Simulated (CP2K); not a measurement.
# C2H3Ge (SMILES [C]#[C][GeH3]): UPBE0/SZV-MOLOPT-SR-GTH (core potential, admm exchange OPTX, admm type ADMM1, ngrids 4)

Aim: the energy change on altering one bond length of C2H3Ge at UPBE0/SZV-MOLOPT-SR-GTH (core potential, admm exchange OPTX, admm type ADMM1, ngrids 4), from 2 runs. 

The calculation is run with CP2K 2026.2.

## 1. Starting point

C2H3Ge has 6 atoms, charge 0, and is taken as a doublet. SMILES: `[C]#[C][GeH3]`. Geometry: relaxed at PBE0-D4/def2-TZVP.

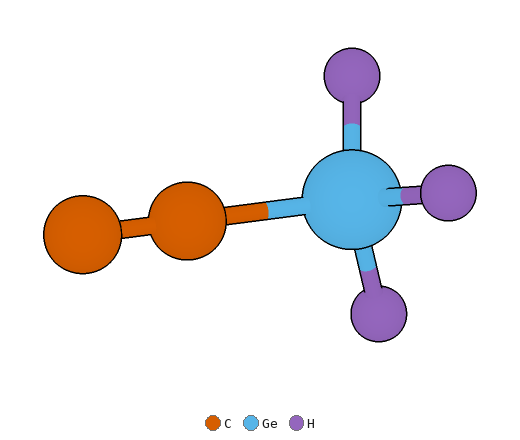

The structure, seen from a chosen angle (carbon orange, germanium blue, hydrogen purple).

## 2. Energy and one-electron properties at UPBE0/SZV-MOLOPT-SR-GTH (core potential, admm exchange OPTX, admm type ADMM1, ngrids 4)

Input file gas.inp:

```
&GLOBAL
    PROJECT gas
    RUN_TYPE ENERGY_FORCE
    PRINT_LEVEL MEDIUM
&END GLOBAL

&FORCE_EVAL
    METHOD Quickstep
    &DFT
        BASIS_SET_FILE_NAME BASIS_MOLOPT
        BASIS_SET_FILE_NAME BASIS_ADMM_UZH
        POTENTIAL_FILE_NAME POTENTIAL_UZH
        CHARGE 0
        MULTIPLICITY 2
        UNRESTRICTED_KOHN_SHAM T
        ! Quickstep
        &QS
            METHOD GAPW_XC
            EPS_DEFAULT 1.0E-10
        &END QS
        &MGRID
            CUTOFF 250
            REL_CUTOFF 60
            NGRIDS 4
        &END MGRID
        ! no periodic images
        &POISSON
            PERIODIC NONE
            POISSON_SOLVER WAVELET
        &END POISSON
        ! SCF settings
        &SCF
            SCF_GUESS ATOMIC
            EPS_SCF 1.0E-07
            MAX_SCF 30
            &OT ON
                MINIMIZER DIIS
                PRECONDITIONER FULL_SINGLE_INVERSE
            &END OT
            &OUTER_SCF
                EPS_SCF 1.0E-07
                MAX_SCF 5
            &END OUTER_SCF
        &END SCF
        &XC
            &XC_FUNCTIONAL
                &PBE
                    SCALE_X 0.75
                    SCALE_C 1.0
                &END PBE
            &END XC_FUNCTIONAL
            ! exact exchange
            &HF
                FRACTION 0.25
                &SCREENING
                    EPS_SCHWARZ 1.0E-09
                    SCREEN_ON_INITIAL_P F
                &END SCREENING
                &INTERACTION_POTENTIAL
                    POTENTIAL_TYPE COULOMB
                &END INTERACTION_POTENTIAL
                &MEMORY
                    MAX_MEMORY 1050
                &END MEMORY
            &END HF
        &END XC
        &AUXILIARY_DENSITY_MATRIX_METHOD
            ADMM_TYPE ADMM1
            EXCH_CORRECTION_FUNC OPTX
        &END AUXILIARY_DENSITY_MATRIX_METHOD
        &PRINT
            &MOMENTS
                PERIODIC F
                REFERENCE COM
                MAX_MOMENT 2
            &END MOMENTS
            &MO_CUBES
                NLUMO 3
                NHOMO -1
                WRITE_CUBE F
            &END MO_CUBES
            &LOWDIN ON
            &END LOWDIN
            &HIRSHFELD OFF
            &END HIRSHFELD
            &E_DENSITY_CUBE
                STRIDE 2 2 2
            &END E_DENSITY_CUBE
            &ELF_CUBE
                STRIDE 2 2 2
            &END ELF_CUBE
            &V_HARTREE_CUBE
                STRIDE 2 2 2
            &END V_HARTREE_CUBE
            &EEQ_CHARGES ON
            &END EEQ_CHARGES
        &END PRINT
    &END DFT
    &SUBSYS
        &CELL
            ABC [angstrom] 10.5 10.5 10.5
            PERIODIC NONE
        &END CELL
        &COORD
            C      1.063000    -1.993700     1.127200
            C      0.554800    -1.039400     0.581600
            Ge    -0.244200     0.461100    -0.277700
            H     -1.482100    -0.028100    -1.035900
            H      0.783700     1.059700    -1.242900
            H     -0.633000     1.476400     0.801400
        &END COORD
        &TOPOLOGY
            &CENTER_COORDINATES
            &END CENTER_COORDINATES
        &END TOPOLOGY
        &KIND C
            BASIS_SET ORB SZV-MOLOPT-SR-GTH-q4
            BASIS_SET AUX_FIT admm-dzp-q4
            POTENTIAL GTH-PBE0-q4
        &END KIND
        &KIND Ge
            BASIS_SET ORB SZV-MOLOPT-SR-GTH-q4
            BASIS_SET AUX_FIT admm-dzp-q4
            POTENTIAL GTH-PBE0-q4
        &END KIND
        &KIND H
            BASIS_SET ORB SZV-MOLOPT-SR-GTH-q1
            BASIS_SET AUX_FIT admm-dzp-q1
            POTENTIAL GTH-PBE0-q1
        &END KIND
    &END SUBSYS
    &PRINT
        &FORCES ON
        &END FORCES
    &END PRINT
&END FORCE_EVAL
```

On the command line:

```bash
$ OMP_NUM_THREADS=1 cp2k.psmp -i gas.inp -o gas.out
```

What it wrote:

```text
CP2K| version string:                                       CP2K version 2026.2
[...]
 GLOBAL| Method name                                                        CP2K
[...]
 GLOBAL| Run type                                                   ENERGY_FORCE
[...]
 DFT| Spin unrestricted (spin-polarized) Kohn-Sham calculation               UKS
 DFT| Multiplicity                                                             2
[...]
 DFT| Charge                                                                   0
[...]
 FUNCTIONAL| PBE:
 QS| Method:                                                             GAPW_XC
[...]
 QS| Density cutoff [a.u.]:                                                125.0
[...]
 QS| Relative density cutoff [a.u.]:                                        30.0
[...]
                             - Atoms:                                          6
[...]
                             - Spherical basis functions:                     15
[...]
 Number of electrons:                                                          8
[...]
     1 OT DIIS     0.80E-01    2.7     0.16699215       -15.5355360126 -1.55E+01
[...]
    13 OT DIIS     0.80E-01    2.1     0.00000010       -16.7072029087 -3.68E-12
  *** SCF run converged in    13 steps ***
[...]
  Overlap energy of the core charge distribution:               0.00001528007870
  Self energy of the core charge distribution:                -39.23232024870899
  Core Hamiltonian energy:                                     12.19228105226333
  Hartree energy:                                              15.98388845098290
  Exchange-correlation energy:                                 -4.25700076255931
  Hartree-Fock Exchange energy:                                -1.27114517797097
[...]
  Dipole moment [Debye]
    X= -0.4850763E+00 Y=  0.9102541E+00 Z= -0.5213662E+00  Total=      1.1557180
  Quadrupole moment [Debye*Angstrom]
[...]
 HOMO - LUMO gap [eV] :    5.642290
[...]
 ENERGY| Total FORCE_EVAL ( QS ) energy [hartree]            -16.707202908733603
 FORCES| Atomic forces [hartree/bohr]
 FORCES|   Atom     x               y               z               |f|
 FORCES|      1  7.17046353E-03 -1.36831765E-02  7.86326157E-03   1.73342363E-02
 FORCES|      2 -1.35385719E-02  2.54701050E-02 -1.45944154E-02   3.23267094E-02
 FORCES|      3 -2.20930828E-03  4.16707054E-03 -2.39228821E-03   5.28853126E-03
 FORCES|      4  1.87304799E-02  8.22341079E-03  1.12460807E-02   2.33437292E-02
 FORCES|      5 -1.60487552E-02 -8.89676539E-03  1.44223775E-02   2.33392363E-02
 FORCES|      6  5.72333736E-03 -1.52897515E-02 -1.66883049E-02   2.33459335E-02
 FORCES| Sum    -1.72354574E-04 -9.10698543E-06 -1.43288765E-04
 FORCES| Total atomic force                                       2.24322773E-04
[...]
```

Wall time 97 s (1 thread of Arm Neoverse V1, shared host); peak memory 0.77 GiB.

Atomic charges (e):

```
atom  Mulliken  Löwdin
  C1    +0.003  +0.001
  C2    -0.207  -0.181
 Ge3    +0.199  +0.201
  H4    +0.002  -0.007
  H5    +0.002  -0.007
  H6    +0.002  -0.007
```

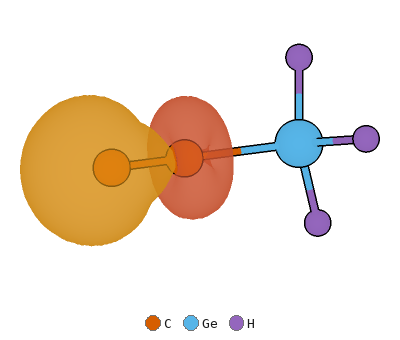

Spin density, surfaces at ±0.03 e/Å³.

## 3. The distorted shape at the same level

Input file run.inp:

```
&FORCE_EVAL
  METHOD QUICKSTEP
  &DFT
    BASIS_SET_FILE_NAME BASIS_MOLOPT
    BASIS_SET_FILE_NAME BASIS_ADMM_UZH
    POTENTIAL_FILE_NAME POTENTIAL_UZH
    CHARGE 0
    MULTIPLICITY 2
    LSD T
    &QS
      METHOD GAPW_XC
      EPS_DEFAULT 1.0E-10
    &END QS
    &MGRID
      CUTOFF 250
      REL_CUTOFF 60
      NGRIDS 4
    &END MGRID
    &POISSON
      PERIODIC NONE
      POISSON_SOLVER WAVELET
    &END POISSON
    &SCF
      SCF_GUESS ATOMIC
      EPS_SCF 1.0E-07
      MAX_SCF 30
      &OT ON
        MINIMIZER DIIS
        PRECONDITIONER FULL_SINGLE_INVERSE
      &END OT
      &OUTER_SCF
        EPS_SCF 1.0E-07
        MAX_SCF 5
      &END OUTER_SCF
    &END SCF
    &XC
      &XC_FUNCTIONAL
        &PBE
          SCALE_X 0.75
          SCALE_C 1.0
        &END PBE
      &END XC_FUNCTIONAL
      &HF
        FRACTION 0.25
        &SCREENING
          EPS_SCHWARZ 1.0E-09
          SCREEN_ON_INITIAL_P F
        &END SCREENING
        &INTERACTION_POTENTIAL
          POTENTIAL_TYPE COULOMB
        &END INTERACTION_POTENTIAL
        &MEMORY
          MAX_MEMORY 1050
        &END MEMORY
      &END HF
    &END XC
    &AUXILIARY_DENSITY_MATRIX_METHOD
      ADMM_TYPE ADMM1
      EXCH_CORRECTION_FUNC OPTX
    &END AUXILIARY_DENSITY_MATRIX_METHOD
    &PRINT
      &MOMENTS
        PERIODIC F
        REFERENCE COM
        MAX_MOMENT 2
      &END MOMENTS
      &MO_CUBES
        NLUMO 3
        NHOMO -1
        WRITE_CUBE F
      &END MO_CUBES
      &LOWDIN ON
      &END LOWDIN
      &HIRSHFELD OFF
      &END HIRSHFELD
      &E_DENSITY_CUBE
        STRIDE 2 2 2
      &END E_DENSITY_CUBE
      &ELF_CUBE
        STRIDE 2 2 2
      &END ELF_CUBE
      &V_HARTREE_CUBE
        STRIDE 2 2 2
      &END V_HARTREE_CUBE
      &EEQ_CHARGES ON
      &END EEQ_CHARGES
    &END PRINT
  &END DFT
  &SUBSYS
    &CELL
      ABC [angstrom] 10.6 10.6 10.6
      PERIODIC NONE
    &END CELL
    &COORD
      C      1.142904    -2.143758     1.213135
      C      0.634704    -1.189458     0.667535
      Ge    -0.244200     0.461100    -0.277700
      H     -1.482100    -0.028100    -1.035900
      H      0.783700     1.059700    -1.242900
      H     -0.633000     1.476400     0.801400
    &END COORD
    &TOPOLOGY
      &CENTER_COORDINATES
      &END CENTER_COORDINATES
    &END TOPOLOGY
    &KIND C
      BASIS_SET ORB SZV-MOLOPT-SR-GTH-q4
      BASIS_SET AUX_FIT admm-dzp-q4
      POTENTIAL GTH-PBE0-q4
    &END KIND
    &KIND Ge
      BASIS_SET ORB SZV-MOLOPT-SR-GTH-q4
      BASIS_SET AUX_FIT admm-dzp-q4
      POTENTIAL GTH-PBE0-q4
    &END KIND
    &KIND H
      BASIS_SET ORB SZV-MOLOPT-SR-GTH-q1
      BASIS_SET AUX_FIT admm-dzp-q1
      POTENTIAL GTH-PBE0-q1
    &END KIND
  &END SUBSYS
  &PRINT
    &FORCES ON
    &END FORCES
  &END PRINT
&END FORCE_EVAL

&GLOBAL
  PROJECT run
  RUN_TYPE ENERGY_FORCE
  PRINT_LEVEL MEDIUM
&END GLOBAL
```

On the command line:

```bash
$ OMP_NUM_THREADS=1 cp2k.psmp -i run.inp -o run.out
```

What it wrote:

```text
CP2K| version string:                                       CP2K version 2026.2
[...]
 GLOBAL| Method name                                                        CP2K
[...]
 GLOBAL| Run type                                                   ENERGY_FORCE
[...]
 DFT| Spin unrestricted (spin-polarized) Kohn-Sham calculation               UKS
 DFT| Multiplicity                                                             2
[...]
 DFT| Charge                                                                   0
[...]
 FUNCTIONAL| PBE:
 QS| Method:                                                             GAPW_XC
[...]
 QS| Density cutoff [a.u.]:                                                125.0
[...]
 QS| Relative density cutoff [a.u.]:                                        30.0
[...]
                             - Atoms:                                          6
[...]
                             - Spherical basis functions:                     15
[...]
 Number of electrons:                                                          8
[...]
     1 OT DIIS     0.80E-01    3.3     0.15545258       -15.5202535784 -1.55E+01
[...]
    15 OT DIIS     0.80E-01    2.7     0.00000007       -16.6904522149 -1.17E-12
  *** SCF run converged in    15 steps ***
[...]
  Overlap energy of the core charge distribution:               0.00001522683929
  Self energy of the core charge distribution:                -39.23232024870899
  Core Hamiltonian energy:                                     12.12163995527075
  Hartree energy:                                              16.03732685754741
  Exchange-correlation energy:                                 -4.23419742188924
  Hartree-Fock Exchange energy:                                -1.26152448435028
[...]
  Dipole moment [Debye]
    X= -0.7126681E+00 Y=  0.1337432E+01 Z= -0.7661656E+00  Total=      1.6981256
  Quadrupole moment [Debye*Angstrom]
[...]
 HOMO - LUMO gap [eV] :    5.633974
[...]
 ENERGY| Total FORCE_EVAL ( QS ) energy [hartree]            -16.690452214851806
 FORCES| Atomic forces [hartree/bohr]
 FORCES|   Atom     x               y               z               |f|
 FORCES|      1  7.21769979E-03 -1.37000189E-02  7.84903127E-03   1.73606740E-02
 FORCES|      2 -3.67940664E-02  6.90526935E-02 -3.95655665E-02   8.76784572E-02
 FORCES|      3  1.81925433E-02 -3.41553227E-02  1.95510289E-02   4.33566307E-02
 FORCES|      4  1.93335109E-02  5.91330489E-03  1.21995979E-02   2.36131744E-02
 FORCES|      5 -1.47019338E-02 -1.04020771E-02  1.53332096E-02   2.36528515E-02
 FORCES|      6  6.66584352E-03 -1.66891001E-02 -1.53082526E-02   2.36072474E-02
 FORCES| Sum    -8.64027601E-05  1.94795276E-05  5.90486136E-05
 FORCES| Total atomic force                                       1.06450118E-04
[...]
```

Wall time 2.1 min (1 thread of Arm Neoverse V1, shared host); peak memory 0.93 GiB.

Atomic charges (e):

```
atom  Mulliken  Löwdin
  C1    -0.020  -0.021
  C2    -0.197  -0.182
 Ge3    +0.201  +0.212
  H4    +0.005  -0.003
  H5    +0.005  -0.003
  H6    +0.005  -0.003
```

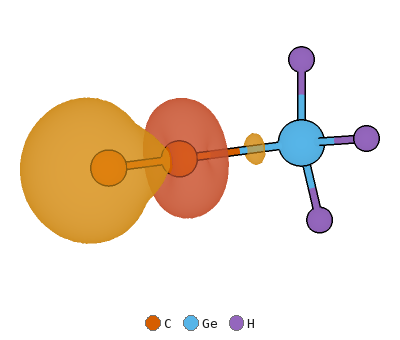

Spin density, surfaces at ±0.03 e/Å³.

## 4. Results

At UPBE0/SZV-MOLOPT-SR-GTH (core potential, admm exchange OPTX, admm type ADMM1, ngrids 4):

```
                                                          quantity         value
                                         first shape: total energy  -16.70720 Eh
                                        first shape: dipole moment        1.16 D
                   first shape: HOMO energy (highest over α and β)      -6.90 eV
                    first shape: LUMO energy (lowest over α and β)      -1.26 eV
                                                 first shape: ⟨S²⟩         0.789
                             first shape: largest force on an atom    1.662 eV/Å
                                     distorted shape: total energy  -16.69045 Eh
                                    distorted shape: dipole moment        1.70 D
               distorted shape: HOMO energy (highest over α and β)      -6.77 eV
                distorted shape: LUMO energy (lowest over α and β)      -1.13 eV
                                             distorted shape: ⟨S²⟩         0.789
                         distorted shape: largest force on an atom    4.509 eV/Å
energy change with the C2–Ge3 bond stretched from 1.905 to 2.095 Å      0.456 eV
```

With the C2–Ge3 bond stretched from 1.905 to 2.095 Å the energy rises by 0.46 eV (44.0 kJ/mol). The first shape isn't relaxed at this level, so the change isn't measured from a minimum. The minimal basis adds a large error of its own. The largest force (first shape) is 1.66 eV/Å: the shape isn't a stationary point for this species at this level.
